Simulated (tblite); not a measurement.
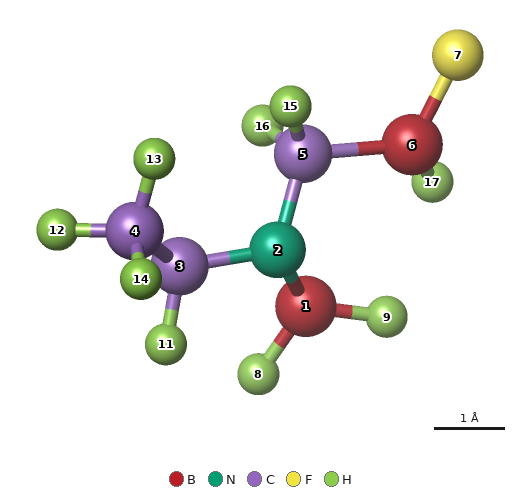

Fig. 1: The structure as given in the input (ball-and-stick view, seen at a tilt; atoms are numbered from 1 in the order of the input).

Geometry relaxation of C3H10B2FN (part 1 of 2)

- system: C3H10B2FN, SMILES BN(CC)CBF
- method: GFN2-xTB geometry optimisation, gas phase (tblite 0.8.0)

It belongs to a series of runs on one base structure; here: H on C replaced by CH3.

## The input
```
{"job": {"kind": "relax", "xc": "GFN2-xTB", "basis": "xTB"}, "charge": 0, "multiplicity": 1}
B     -0.645800     1.650300     0.410300
N     -0.018800     0.251400     0.468400
C      1.229000     0.354100    -0.226200
C      2.151400    -0.796400    -0.177000
C     -0.963400    -0.673900    -0.104200
B     -2.415200    -0.544700     0.603100
F     -3.307100    -1.688700     0.527400
H      0.109400     2.594800     0.281400
H     -1.596900     1.902300     1.084700
H      1.066100     0.591700    -1.306300
H      1.788600     1.262200     0.160800
H      2.864300    -0.643900    -1.035800
H      1.686600    -1.798000    -0.322100
H      2.803800    -0.815900     0.722200
H     -0.663900    -1.722400    -0.065800
H     -1.134600    -0.423600    -1.183300
H     -2.960400     0.512800     0.451400
```

The first line tells a small driver script what to run in tblite; the rest is the geometry in Å.

Launch command:
```bash
OMP_NUM_THREADS=1 python <driver script> task.json out
```

## The program's output
```
step      E/eV     max force
  0    -588.73148    4.267
  1    -589.53706    2.448
  2    -589.91697    3.063
  3    -590.09660    0.878
  4    -590.20584    0.585
  5    -590.26315    0.678
  6    -590.30885    0.554
  7    -590.37154    0.632
  8    -590.42791    0.683
  9    -590.48959    0.807
 10    -590.55845    0.935
 11    -590.63238    0.728
 12    -590.69168    0.512
 13    -590.72712    0.425
 14    -590.75078    0.436
 15    -590.77419    0.527
 16    -590.79900    0.493
 17    -590.82208    0.394
 18    -590.83966    0.271
 19    -590.85277    0.326
 20    -590.86501    0.317
 21    -590.87801    0.289
 22    -590.89015    0.257
 23    -590.89970    0.252
 24    -590.90707    0.236
 25    -590.91380    0.259
 26    -590.91998    0.297
 27    -590.92462    0.133
 28    -590.92778    0.133
 29    -590.93057    0.145
 30    -590.93513    0.238
 31    -590.94104    0.270
 32    -590.94760    0.231
 33    -590.95324    0.180
 34    -590.95811    0.195
 35    -590.96314    0.254
 36    -590.96882    0.235
 37    -590.97445    0.220
 38    -590.97932    0.189
 39    -590.98372    0.209
 40    -590.98888    0.251
 41    -590.99471    0.224
 42    -590.99962    0.178
 43    -591.00249    0.130
 44    -591.00442    0.111
 45    -591.00598    0.107
 46    -591.00785    0.097
 47    -591.00957    0.097
 48    -591.01080    0.076
 49    -591.01182    0.070
 50    -591.01301    0.082
 51    -591.01453    0.091
 52    -591.01634    0.101
 53    -591.01831    0.103
 54    -591.02034    0.103
 55    -591.02240    0.118
 56    -591.02456    0.129
 57    -591.02685    0.103
 58    -591.02901    0.104
 59    -591.03072    0.089
 60    -591.03192    0.102
 61    -591.03296    0.101
 62    -591.03434    0.113
 63    -591.03631    0.158
 64    -591.03863    0.128
 65    -591.04080    0.109
 66    -591.04269    0.117
 67    -591.04508    0.121
 68    -591.04814    0.171
 69    -591.05143    0.138
 70    -591.05392    0.215
 71    -591.05658    0.119
 72    -591.05841    0.116
 73    -591.06031    0.118
 74    -591.06215    0.119
 75    -591.06382    0.110
 76    -591.06484    0.096
 77    -591.06574    0.070
 78    -591.06652    0.072
 79    -591.06736    0.080
 80    -591.06783    0.064
 81    -591.06834    0.054
 82    -591.06857    0.032
 83    -591.06872    0.029
 84    -591.06886    0.026
 85    -591.06902    0.022
 86    -591.06914    0.020
 87    -591.06923    0.022
 88    -591.06932    0.020
 89    -591.06940    0.021
 90    -591.06947    0.021
 91    -591.06952    0.016
 92    -591.06954    0.012
 93    -591.06957    0.010
```

## Trajectory as extended XYZ (Å, eV, eV/Å), 13 of the 94 frames kept, from step=0 to step=93
```
17
Properties=species:S:1:pos:R:3:forces:R:3 step=0 energy=-588.73148
B    -0.6458    1.6503    0.4103    1.6580  -0.6040   2.6050
N    -0.0188    0.2514    0.4684   -1.6380   3.8170  -0.9760
C     1.2290    0.3541   -0.2262    0.8690   1.5920  -0.7040
C     2.1514   -0.7964   -0.1770    2.1030  -1.5930  -0.5240
C    -0.9634   -0.6739   -0.1042   -1.2890  -0.8260   0.7090
B    -2.4152   -0.5447    0.6031   -2.2040  -1.6510  -2.4430
F    -3.3071   -1.6887    0.5274    2.1590   2.4240   0.5580
H     0.1094    2.5948    0.2814   -0.6330  -0.7630  -0.3440
H    -1.5969    1.9023    1.0847    0.3500  -0.2200  -0.7130
H     1.0661    0.5917   -1.3063   -0.1780  -0.1800   0.2520
H     1.7886    1.2622    0.1608   -0.5560  -0.9680  -0.1870
H     2.8643   -0.6439   -1.0358   -0.4860  -0.4000   0.7330
H     1.6866   -1.7980   -0.3221    0.2000   0.8110   0.2080
H     2.8038   -0.8159    0.7222   -0.7190  -0.1220  -0.3430
H    -0.6639   -1.7224   -0.0658    0.5580  -0.0130  -0.0050
H    -1.1346   -0.4236   -1.1833   -0.0440  -0.3250   0.4020
H    -2.9604    0.5128    0.4514   -0.1530  -0.9800   0.7720
17
Properties=species:S:1:pos:R:3:forces:R:3 step=8 energy=-590.42791
B    -0.5315    1.6934    0.6808   -0.1810   0.3100  -0.4490
N    -0.0851    0.4274    0.3031   -0.1140   0.0610  -0.4200
C     1.2384    0.3939   -0.3277    0.1250  -0.0690  -0.0380
C     2.1697   -0.8203   -0.1952   -0.0120  -0.1670   0.0050
C    -0.9899   -0.6459   -0.1015   -0.3560  -0.0210   0.0700
B    -2.5190   -0.5684    0.3757    0.3570   0.4440   0.3500
F    -3.1996   -1.6681    0.5762    0.0030  -0.2700  -0.1080
H     0.1446    2.6141    0.3388   -0.1430  -0.1840   0.6420
H    -1.6290    1.8764    1.0763    0.4890  -0.0540   0.0680
H     1.1049    0.5876   -1.4061    0.0380  -0.0010   0.1270
H     1.7757    1.2195    0.1321    0.1010   0.1810  -0.2840
H     2.9081   -0.7389   -0.9967   -0.0680  -0.0530   0.1310
H     1.6699   -1.7777   -0.3095   -0.1340   0.0220  -0.0420
H     2.7229   -0.8438    0.7462   -0.2860   0.1050  -0.0220
H    -0.5204   -1.6306    0.0465   -0.1390   0.2210   0.1100
H    -1.1613   -0.5535   -1.1995    0.2880  -0.0950   0.0510
H    -3.1054    0.4470    0.5494    0.0320  -0.4280  -0.1900
17
Properties=species:S:1:pos:R:3:forces:R:3 step=16 energy=-590.79900
B    -0.4919    1.7580    0.6791   -0.0270   0.1790   0.1870
N    -0.1065    0.5925    0.0502    0.0780  -0.2360   0.4260
C     1.2446    0.4352   -0.4873    0.0770   0.0200  -0.0840
C     2.0654   -0.8354   -0.1903   -0.0330  -0.0390  -0.0070
C    -0.9796   -0.5547   -0.1306   -0.2790  -0.1920   0.0300
B    -2.5010   -0.5758    0.3581    0.1410   0.2470   0.1270
F    -3.0246   -1.7694    0.5389    0.0840  -0.1850  -0.0670
H     0.2486    2.6714    0.7561    0.0060  -0.1740  -0.0280
H    -1.5584    1.8424    1.1598    0.0750  -0.0160  -0.0960
H     1.1988    0.5616   -1.5758   -0.0470  -0.0920  -0.1090
H     1.8201    1.2650   -0.0790    0.0340   0.1170  -0.1510
H     2.9106   -0.8566   -0.8830   -0.0900   0.0990   0.1220
H     1.5297   -1.7717   -0.3374   -0.1440   0.1470  -0.0130
H     2.4735   -0.8307    0.8212   -0.2000   0.0420  -0.0430
H    -0.4992   -1.4569    0.2678    0.0740   0.0280   0.1190
H    -1.0758   -0.7626   -1.2055    0.0790   0.0060  -0.2830
H    -3.2615    0.2996    0.5468    0.1710   0.0470  -0.1290
17
Properties=species:S:1:pos:R:3:forces:R:3 step=23 energy=-590.89970
B    -0.4521    1.7396    0.7471   -0.0810   0.0140  -0.0740
N    -0.0858    0.5919    0.0764    0.0880   0.0620   0.0790
C     1.2289    0.4562   -0.5348    0.0720   0.0190  -0.1370
C     2.0030   -0.8140   -0.1857   -0.0010   0.0190   0.0590
C    -0.9476   -0.5610   -0.1289    0.0130   0.0130   0.0650
B    -2.4560   -0.5797    0.3463   -0.0480  -0.0310  -0.0920
F    -2.9297   -1.8022    0.5070   -0.1270   0.0760   0.0280
H     0.3080    2.6209    0.8596    0.0990  -0.0020   0.0050
H    -1.5392    1.8405    1.1534   -0.0440  -0.0010   0.1450
H     1.1360    0.4977   -1.6259   -0.1900  -0.0430  -0.1600
H     1.8294    1.3191   -0.2427   -0.0640   0.0100   0.0520
H     2.8989   -0.8543   -0.8079   -0.0990  -0.0480   0.1610
H     1.4038   -1.7023   -0.3714    0.1680  -0.0120  -0.0870
H     2.2934   -0.8070    0.8620    0.0240  -0.0270   0.0080
H    -0.4920   -1.4413    0.3492    0.0680   0.0350  -0.1130
H    -0.9875   -0.7885   -1.2113    0.0860  -0.0330   0.0830
H    -3.2186    0.2965    0.4965    0.0370  -0.0500  -0.0230
17
Properties=species:S:1:pos:R:3:forces:R:3 step=31 energy=-590.94104
B    -0.4426    1.7529    0.7704    0.0140  -0.2640   0.0530
N    -0.0912    0.6042    0.0925    0.1080  -0.0190  -0.0700
C     1.1951    0.4601   -0.5735    0.1490  -0.0820  -0.0720
C     1.9790   -0.7977   -0.1807    0.0660  -0.0340   0.0150
C    -0.9270   -0.5686   -0.1129   -0.0020  -0.0110   0.0150
B    -2.4449   -0.5878    0.3217   -0.1110  -0.0630  -0.0560
F    -2.9632   -1.7917    0.4938    0.0340   0.1010  -0.0160
H     0.3515    2.5969    0.8962    0.0670   0.1440  -0.0390
H    -1.5068    1.8371    1.2345   -0.0750   0.0360   0.1000
H     1.0350    0.4450   -1.6619   -0.0240  -0.0290  -0.0100
H     1.8013    1.3379   -0.3424   -0.0510  -0.0240   0.0070
H     2.9239   -0.8443   -0.7215   -0.0640   0.1540   0.0210
H     1.4307   -1.7062   -0.4223    0.0610   0.0430   0.0000
H     2.1982   -0.7924    0.8850   -0.0480   0.0030   0.0010
H    -0.4464   -1.4363    0.3617   -0.0330   0.0450   0.0430
H    -0.9102   -0.8027   -1.1932   -0.0920  -0.0280   0.0240
H    -3.1895    0.3055    0.4415    0.0030   0.0280  -0.0160
17
Properties=species:S:1:pos:R:3:forces:R:3 step=39 energy=-590.98372
B    -0.3966    1.7065    0.8325   -0.0440  -0.0510  -0.0310
N    -0.0927    0.5865    0.0848   -0.0280   0.0210  -0.0360
C     1.1640    0.4334   -0.6293    0.0130   0.0260   0.0070
C     1.9937   -0.7738   -0.1750    0.0170   0.0560  -0.0190
C    -0.9316   -0.5882   -0.0905   -0.0140  -0.0280   0.0510
B    -2.4617   -0.5654    0.2866   -0.0930  -0.0050  -0.0230
F    -3.0312   -1.7443    0.4574    0.0390   0.0620   0.0070
H     0.3600    2.5937    0.8866    0.1960   0.0270  -0.0490
H    -1.4065    1.8048    1.4091   -0.1060  -0.1800   0.0150
H     0.9572    0.3468   -1.7080    0.0570   0.0070   0.0710
H     1.7533    1.3359   -0.4606   -0.0290   0.0030  -0.0600
H     2.9846   -0.6938   -0.6188   -0.0150  -0.0550   0.0850
H     1.5603   -1.7235   -0.4887    0.0230   0.1160   0.0000
H     2.0853   -0.7727    0.9113    0.0440   0.0100  -0.0950
H    -0.4538   -1.4341    0.4190   -0.0300  -0.0750   0.0220
H    -0.9207   -0.8601   -1.1631    0.0140  -0.0030   0.0480
H    -3.1707    0.3605    0.3357   -0.0440   0.0690   0.0060
17
Properties=species:S:1:pos:R:3:forces:R:3 step=46 energy=-591.00785
B    -0.3685    1.6693    0.8599   -0.0030  -0.0570   0.0190
N    -0.0920    0.5704    0.0721   -0.0370   0.0290   0.0180
C     1.1528    0.4300   -0.6655   -0.0880   0.0410   0.0020
C     2.0120   -0.7368   -0.1715   -0.0320   0.0530  -0.0310
C    -0.9427   -0.6013   -0.0664    0.0550   0.0190  -0.0080
B    -2.4836   -0.5274    0.2670   -0.0120  -0.0630  -0.0430
F    -3.0712   -1.6974    0.4388   -0.0360   0.0800   0.0390
H     0.4012    2.5547    0.8743   -0.0300  -0.0180   0.0400
H    -1.3481    1.6989    1.5046    0.0460  -0.0260  -0.0630
H     0.9293    0.2883   -1.7308    0.0160   0.0000  -0.0500
H     1.7111    1.3598   -0.5586    0.0000   0.0030   0.0160
H     3.0279   -0.6136   -0.5314    0.0650  -0.0360  -0.0300
H     1.6321   -1.6879   -0.5349    0.0210  -0.0280   0.0330
H     2.0281   -0.7521    0.9150    0.0240   0.0120   0.0270
H    -0.4904   -1.4418    0.4777   -0.0250  -0.0150   0.0230
H    -0.9242   -0.9127   -1.1265    0.0260  -0.0170   0.0010
H    -3.1808    0.4117    0.2653    0.0100   0.0220   0.0080
```

Timing: the GFN2-xTB geometry optimisation behind this (17 atoms in its input) took 0.8 s on one thread of Arm Neoverse N1, with a peak memory of 0.18 GiB. The host was shared, so the time is rough.
